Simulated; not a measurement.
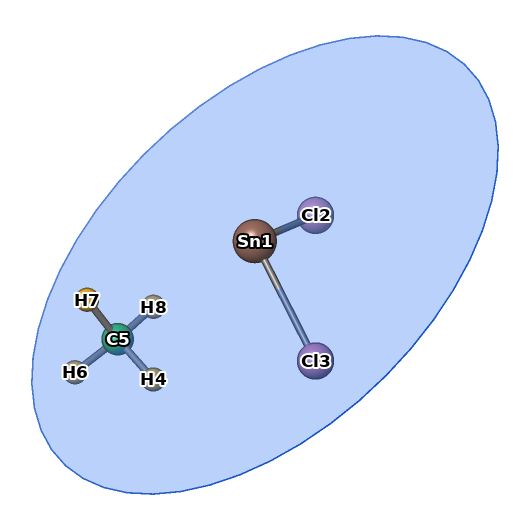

A disc through the centre of mass is drawn in. Depth is shown by fading: the farther an atom, the more it takes the colour of the background. The geometry was computed by an optimisation with PBE0-D4/def2-TZVP.

Question: Is the plane of the disc a mirror plane of the structure?

Answer: No. The point group is Cs, with 1 mirror plane, and this plane isn't one of its mirror planes.

Run time: the PBE0-D4/def2-TZVP run behind this (8 atoms in its input) took 2.2 min of wall time on 4 threads of Intel Xeon at 2.7 GHz. The host was shared, and the program was a development build.
